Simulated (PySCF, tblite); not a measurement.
# C₅H₇N₃O, a solvent cluster: infrared bands, interaction energy, NMR shifts and electronic excitations, part 2 of 4

tblite 0.8.0 and PySCF 2.14.0. Atoms count from 0, parts from 1. The steps go on from the part before.

## 4. Interaction energy: PBE0-D3(BJ)/def2-SVPD

What the job is given:

```
{"job": {"kind": "inter", "xc": "PBE0", "basis": "def2-SVPD", "disp": "d3bj", "pairs": true}, "charge": 0, "multiplicity": 1, "parts": [{"atoms": "0-3", "charge": 0, "multiplicity": 1}, {"atoms": "4-9", "charge": 0, "multiplicity": 1}, {"atoms": "10-15", "charge": 0, "multiplicity": 1}]}
N     -0.381983     0.195074    -1.282671
C      0.356989    -0.474068    -1.924031
O      1.056493    -0.992941    -2.691420
H     -0.799380     0.193429    -0.366418
C     -2.312713     0.169981     3.719312
C     -1.849776     0.157317     2.369746
N     -1.473572     0.142617     1.289253
H     -3.382370     0.382896     3.737134
H     -2.128198    -0.802213     4.175333
H     -1.784657     0.940575     4.279616
C     -7.905292     1.533864     4.027654
C     -6.521890     1.162958     4.025590
N     -5.417200     0.868757     4.025955
H     -8.438120     0.952648     4.779616
H     -7.995034     2.595118     4.258099
H     -8.335830     1.337697     3.046237
```

Level: PBE0-D3(BJ)/def2-SVPD interaction energy, counterpoise and uncorrected, gas phase.

The log of the run:

```text
part 1, own basis, geometry of the cluster
coarse grid: 3856 points
cycle   1  E = -168.2755954480  dE =  5.836e-01  |g| = 6.410e-01  |ddm| = 3.108e+00
cycle   2  E = -168.0469254090  dE =  2.287e-01  |g| = 1.281e+00  |ddm| = 1.952e+00
cycle   3  E = -168.3452578714  dE = -2.983e-01  |g| = 2.242e-01  |ddm| = 1.224e+00
cycle   4  E = -168.3554430824  dE = -1.019e-02  |g| = 5.777e-02  |ddm| = 3.044e-01
cycle   5  E = -168.3561593642  dE = -7.163e-04  |g| = 1.024e-02  |ddm| = 6.569e-02
cycle   6  E = -168.3561849810  dE = -2.562e-05  |g| = 1.712e-03  |ddm| = 1.527e-02
cycle   7  E = -168.3561856079  dE = -6.269e-07  |g| = 2.136e-04  |ddm| = 1.590e-03
final grid: 38784 points
cycle   8  E = -168.3819224269  dE =  6.548e-06  |g| = 9.929e-03  |ddm| = 2.503e-02
cycle   9  E = -168.3818437530  dE =  7.867e-05  |g| = 2.216e-02  |ddm| = 2.387e-02
cycle  10  E = -168.3819410140  dE = -9.726e-05  |g| = 1.138e-03  |ddm| = 1.719e-02
cycle  11  E = -168.3819413221  dE = -3.081e-07  |g| = 2.062e-04  |ddm| = 1.331e-03
cycle  12  E = -168.3819413299  dE = -7.715e-09  |g| = 4.798e-05  |ddm| = 3.379e-04
cycle  13  E = -168.3819413304  dE = -4.960e-10  |g| = 9.601e-06  |ddm| = 9.147e-05
converged SCF energy = -168.3819413304

part 2, own basis, geometry of the cluster
coarse grid: 5096 points
cycle   1  E = -132.4421370437  dE =  2.691e-01  |g| = 3.837e-01  |ddm| = 3.062e+00
cycle   2  E = -132.3177243161  dE =  1.244e-01  |g| = 8.454e-01  |ddm| = 1.343e+00
cycle   3  E = -132.4800700047  dE = -1.623e-01  |g| = 6.668e-02  |ddm| = 8.950e-01
cycle   4  E = -132.4811278622  dE = -1.058e-03  |g| = 2.187e-02  |ddm| = 1.066e-01
cycle   5  E = -132.4812425949  dE = -1.147e-04  |g| = 3.063e-03  |ddm| = 2.871e-02
cycle   6  E = -132.4812448574  dE = -2.263e-06  |g| = 6.854e-04  |ddm| = 4.648e-03
final grid: 49528 points
cycle   7  E = -132.4970965170  dE = -9.832e-06  |g| = 4.355e-03  |ddm| = 2.829e-02
cycle   8  E = -132.4970969888  dE = -4.718e-07  |g| = 4.195e-03  |ddm| = 1.228e-02
cycle   9  E = -132.4971013688  dE = -4.380e-06  |g| = 1.911e-04  |ddm| = 5.336e-03
cycle  10  E = -132.4971013770  dE = -8.228e-09  |g| = 9.084e-05  |ddm| = 3.451e-04
cycle  11  E = -132.4971013779  dE = -9.255e-10  |g| = 6.299e-05  |ddm| = 1.365e-04
cycle  12  E = -132.4971013788  dE = -8.781e-10  |g| = 4.677e-06  |ddm| = 5.755e-05
converged SCF energy = -132.4971013788

part 3, own basis, geometry of the cluster
coarse grid: 5096 points
cycle   1  E = -132.4419291597  dE =  2.651e-01  |g| = 3.845e-01  |ddm| = 3.056e+00
cycle   2  E = -132.3171328158  dE =  1.248e-01  |g| = 8.469e-01  |ddm| = 1.344e+00
cycle   3  E = -132.4799686162  dE = -1.628e-01  |g| = 6.587e-02  |ddm| = 8.967e-01
cycle   4  E = -132.4809998925  dE = -1.031e-03  |g| = 2.180e-02  |ddm| = 1.058e-01
cycle   5  E = -132.4811139892  dE = -1.141e-04  |g| = 3.092e-03  |ddm| = 2.859e-02
cycle   6  E = -132.4811162945  dE = -2.305e-06  |g| = 6.825e-04  |ddm| = 4.656e-03
final grid: 49528 points
cycle   7  E = -132.4972128697  dE = -1.004e-05  |g| = 4.351e-03  |ddm| = 2.795e-02
cycle   8  E = -132.4972133070  dE = -4.373e-07  |g| = 4.204e-03  |ddm| = 1.206e-02
cycle   9  E = -132.4972177021  dE = -4.395e-06  |g| = 2.213e-04  |ddm| = 5.324e-03
cycle  10  E = -132.4972177113  dE = -9.240e-09  |g| = 1.324e-04  |ddm| = 3.846e-04
cycle  11  E = -132.4972177145  dE = -3.128e-09  |g| = 5.259e-05  |ddm| = 1.602e-04
cycle  12  E = -132.4972177151  dE = -6.330e-10  |g| = 4.333e-06  |ddm| = 5.236e-05
converged SCF energy = -132.4972177151

part 1, own basis, relaxed alone
coarse grid: 3856 points
cycle   1  E = -168.2758625611  dE =  5.954e-01  |g| = 6.398e-01  |ddm| = 3.103e+00
cycle   2  E = -168.0620835289  dE =  2.138e-01  |g| = 1.252e+00  |ddm| = 1.946e+00
cycle   3  E = -168.3452202367  dE = -2.831e-01  |g| = 2.189e-01  |ddm| = 1.204e+00
cycle   4  E = -168.3549825690  dE = -9.762e-03  |g| = 5.486e-02  |ddm| = 2.968e-01
cycle   5  E = -168.3556301489  dE = -6.476e-04  |g| = 9.751e-03  |ddm| = 6.203e-02
cycle   6  E = -168.3556533138  dE = -2.316e-05  |g| = 1.609e-03  |ddm| = 1.467e-02
cycle   7  E = -168.3556538663  dE = -5.524e-07  |g| = 2.005e-04  |ddm| = 1.468e-03
final grid: 38784 points
cycle   8  E = -168.3818873530  dE =  7.917e-06  |g| = 1.044e-02  |ddm| = 3.323e-02
cycle   9  E = -168.3818016196  dE =  8.573e-05  |g| = 2.320e-02  |ddm| = 2.507e-02
cycle  10  E = -168.3819078004  dE = -1.062e-04  |g| = 1.227e-03  |ddm| = 1.797e-02
cycle  11  E = -168.3819081557  dE = -3.553e-07  |g| = 1.948e-04  |ddm| = 1.477e-03
cycle  12  E = -168.3819081628  dE = -7.077e-09  |g| = 4.575e-05  |ddm| = 2.892e-04
cycle  13  E = -168.3819081632  dE = -4.437e-10  |g| = 1.049e-05  |ddm| = 1.054e-04
converged SCF energy = -168.3819081632

part 2, own basis, relaxed alone
coarse grid: 5096 points
cycle   1  E = -132.4421652651  dE =  2.611e-01  |g| = 3.851e-01  |ddm| = 3.051e+00
cycle   2  E = -132.3169944064  dE =  1.252e-01  |g| = 8.482e-01  |ddm| = 1.342e+00
cycle   3  E = -132.4802638613  dE = -1.633e-01  |g| = 6.526e-02  |ddm| = 8.967e-01
cycle   4  E = -132.4812748106  dE = -1.011e-03  |g| = 2.177e-02  |ddm| = 1.052e-01
cycle   5  E = -132.4813886462  dE = -1.138e-04  |g| = 3.116e-03  |ddm| = 2.851e-02
cycle   6  E = -132.4813909881  dE = -2.342e-06  |g| = 6.803e-04  |ddm| = 4.663e-03
final grid: 49528 points
cycle   7  E = -132.4973047211  dE = -9.825e-06  |g| = 4.412e-03  |ddm| = 2.480e-02
cycle   8  E = -132.4973051381  dE = -4.170e-07  |g| = 4.279e-03  |ddm| = 1.195e-02
cycle   9  E = -132.4973096930  dE = -4.555e-06  |g| = 3.099e-04  |ddm| = 5.398e-03
cycle  10  E = -132.4973097104  dE = -1.738e-08  |g| = 1.725e-04  |ddm| = 4.647e-04
cycle  11  E = -132.4973097163  dE = -5.962e-09  |g| = 3.977e-05  |ddm| = 1.827e-04
cycle  12  E = -132.4973097167  dE = -3.860e-10  |g| = 3.839e-06  |ddm| = 4.868e-05
converged SCF energy = -132.4973097167

part 3, own basis, relaxed alone: E = -132.4973097167 (as before)

cluster
final grid: 137832 points
cycle   1  E = -433.3936096162  dE = -1.786e-02  |g| = 1.113e-01  |ddm| = 6.525e+00
cycle   2  E = -433.3835514431  dE =  1.006e-02  |g| = 2.452e-01  |ddm| = 6.547e-01
cycle   3  E = -433.3964374041  dE = -1.289e-02  |g| = 1.120e-02  |ddm| = 2.838e-01
cycle   4  E = -433.3964589215  dE = -2.152e-05  |g| = 6.150e-03  |ddm| = 2.691e-02
cycle   5  E = -433.3964649836  dE = -6.062e-06  |g| = 3.361e-03  |ddm| = 1.129e-02
cycle   6  E = -433.3964672653  dE = -2.282e-06  |g| = 1.241e-03  |ddm| = 6.149e-03
cycle   7  E = -433.3964675528  dE = -2.875e-07  |g| = 2.416e-04  |ddm| = 1.462e-03
cycle   8  E = -433.3964675654  dE = -1.262e-08  |g| = 3.089e-05  |ddm| = 4.371e-04
cycle   9  E = -433.3964675656  dE = -1.937e-10  |g| = 1.479e-05  |ddm| = 8.399e-05
converged SCF energy = -433.3964675656

part 1 in the basis of the cluster
final grid: 137832 points
cycle   1  E = -168.3824914902  dE = -5.512e-04  |g| = 1.713e-03  |ddm| = 1.167e+00
cycle   2  E = -168.3824925248  dE = -1.035e-06  |g| = 4.511e-04  |ddm| = 4.612e-02
cycle   3  E = -168.3824923938  dE =  1.309e-07  |g| = 9.223e-04  |ddm| = 2.345e-03
cycle   4  E = -168.3824925697  dE = -1.758e-07  |g| = 4.376e-05  |ddm| = 9.029e-04
cycle   5  E = -168.3824925701  dE = -4.049e-10  |g| = 5.886e-06  |ddm| = 7.708e-05
converged SCF energy = -168.3824925701

part 2 in the basis of the cluster
final grid: 137832 points
cycle   1  E = -132.4992325421  dE = -2.134e-03  |g| = 3.401e-03  |ddm| = 4.133e+00
cycle   2  E = -132.4992378817  dE = -5.340e-06  |g| = 7.171e-04  |ddm| = 2.207e-01
cycle   3  E = -132.4992377313  dE =  1.504e-07  |g| = 1.148e-03  |ddm| = 1.138e-02
cycle   4  E = -132.4992380002  dE = -2.689e-07  |g| = 2.838e-04  |ddm| = 1.468e-03
cycle   5  E = -132.4992380185  dE = -1.827e-08  |g| = 2.742e-05  |ddm| = 4.415e-04
cycle   6  E = -132.4992380187  dE = -1.894e-10  |g| = 5.792e-06  |ddm| = 8.037e-05
converged SCF energy = -132.4992380187

part 3 in the basis of the cluster
final grid: 137832 points
cycle   1  E = -132.4990140954  dE = -1.797e-03  |g| = 3.251e-03  |ddm| = 4.121e+00
cycle   2  E = -132.4990188864  dE = -4.791e-06  |g| = 7.478e-04  |ddm| = 2.202e-01
cycle   3  E = -132.4990189150  dE = -2.852e-08  |g| = 7.274e-04  |ddm| = 1.056e-02
cycle   4  E = -132.4990190104  dE = -9.543e-08  |g| = 3.385e-04  |ddm| = 1.284e-03
cycle   5  E = -132.4990190352  dE = -2.477e-08  |g| = 3.844e-05  |ddm| = 4.162e-04
cycle   6  E = -132.4990190355  dE = -3.550e-10  |g| = 6.765e-06  |ddm| = 7.289e-05
converged SCF energy = -132.4990190355

parts 1 and 2 in the basis of the cluster
final grid: 137832 points
cycle   1  E = -300.8898544986  dE = -1.197e-02  |g| = 8.723e-02  |ddm| = 4.648e+00
cycle   2  E = -300.8837080949  dE =  6.146e-03  |g| = 1.923e-01  |ddm| = 4.663e-01
cycle   3  E = -300.8915971631  dE = -7.889e-03  |g| = 1.017e-02  |ddm| = 2.178e-01
cycle   4  E = -300.8916168838  dE = -1.972e-05  |g| = 4.554e-03  |ddm| = 2.181e-02
cycle   5  E = -300.8916201996  dE = -3.316e-06  |g| = 2.471e-03  |ddm| = 8.348e-03
cycle   6  E = -300.8916213839  dE = -1.184e-06  |g| = 9.941e-04  |ddm| = 5.263e-03
cycle   7  E = -300.8916215689  dE = -1.851e-07  |g| = 2.346e-04  |ddm| = 1.072e-03
cycle   8  E = -300.8916215811  dE = -1.217e-08  |g| = 2.241e-05  |ddm| = 3.634e-04
cycle   9  E = -300.8916215812  dE = -1.099e-10  |g| = 8.108e-06  |ddm| = 6.651e-05
converged SCF energy = -300.8916215812

parts 1 and 3 in the basis of the cluster
final grid: 137832 points
cycle   1  E = -300.8822378973  dE = -2.362e-03  |g| = 6.758e-03  |ddm| = 4.295e+00
cycle   2  E = -300.8822121931  dE =  2.570e-05  |g| = 1.356e-02  |ddm| = 2.342e-01
cycle   3  E = -300.8822517547  dE = -3.956e-05  |g| = 1.079e-03  |ddm| = 1.363e-02
cycle   4  E = -300.8822519536  dE = -1.989e-07  |g| = 4.950e-04  |ddm| = 7.402e-03
cycle   5  E = -300.8822520122  dE = -5.862e-08  |g| = 1.294e-04  |ddm| = 1.151e-03
cycle   6  E = -300.8822520153  dE = -3.071e-09  |g| = 2.674e-05  |ddm| = 2.170e-04
cycle   7  E = -300.8822520154  dE = -1.510e-10  |g| = 4.602e-06  |ddm| = 4.381e-05
converged SCF energy = -300.8822520154

parts 2 and 3 in the basis of the cluster
final grid: 137832 points
cycle   1  E = -265.0014314324  dE = -7.176e-03  |g| = 3.760e-02  |ddm| = 6.157e+00
cycle   2  E = -265.0004622709  dE =  9.692e-04  |g| = 7.796e-02  |ddm| = 4.477e-01
cycle   3  E = -265.0017791011  dE = -1.317e-03  |g| = 6.856e-03  |ddm| = 9.554e-02
cycle   4  E = -265.0017906350  dE = -1.153e-05  |g| = 1.183e-03  |ddm| = 1.881e-02
cycle   5  E = -265.0017910247  dE = -3.897e-07  |g| = 3.659e-04  |ddm| = 5.252e-03
cycle   6  E = -265.0017910580  dE = -3.333e-08  |g| = 9.047e-05  |ddm| = 1.042e-03
cycle   7  E = -265.0017910590  dE = -9.832e-10  |g| = 6.753e-05  |ddm| = 2.020e-04
cycle   8  E = -265.0017910600  dE = -9.713e-10  |g| = 1.473e-05  |ddm| = 9.844e-05
converged SCF energy = -265.0017910600

Interaction energy (kcal/mol)
  counterpoise      -11.197
  uncorrected       -14.017
  dispersion part    -1.334
  deformation         0.167
  binding           -11.030

Decomposition of the uncorrected value (kcal/mol)
  electrostatic     -20.082
  Pauli              20.402
  orbital           -13.002
  dispersion         -1.334

Charge of each part in the cluster: -0.041 0.017 0.023

Pairs (kcal/mol): 1-2 -6.877, 1-3 -0.475, 2-3 -2.871
  two-body sum -10.223, many-body rest -0.974
```

It took 75 s on 1 thread of Arm Neoverse V1, shared host; peak memory 0.65 GiB.

Contacts at this geometry (a selection, picked against the atoms' radii; other short pairs can be missing):

```
   atoms  distance (Å)  kind (by distance and angle)  angle (°)
 H3···N6          1.79                 hydrogen bond        177
H7···N12          2.11            weak hydrogen bond        173
```

The decomposition goes in steps from the parts' own densities: electrostatics between them unchanged, then the rise on making their orbitals orthogonal (called Pauli here; it holds the exchange-correlation between the parts too, so it can be small or negative at long range), then orbital relaxation, then the dispersion term. Charges of the parts share the cluster's density out in proportion to the parts' own densities.

The SCF energies in the log hold no dispersion term; the tabulated energies do.

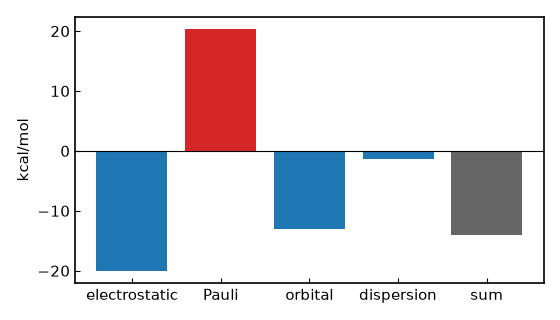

The terms of the uncorrected interaction energy.

The parts:

```
part  SMILES  deformation (kcal/mol)  HOMO alone (eV)  charge in the cluster (e)
   1   N=C=O                   -0.02            -8.92                     -0.041
   2    CC#N                    0.13            -9.55                      0.017
   3    CC#N                    0.06            -9.55                      0.023
```

A deformation below zero shows that the part was relaxed at another level.

(Part 2 of 4 ends here.)
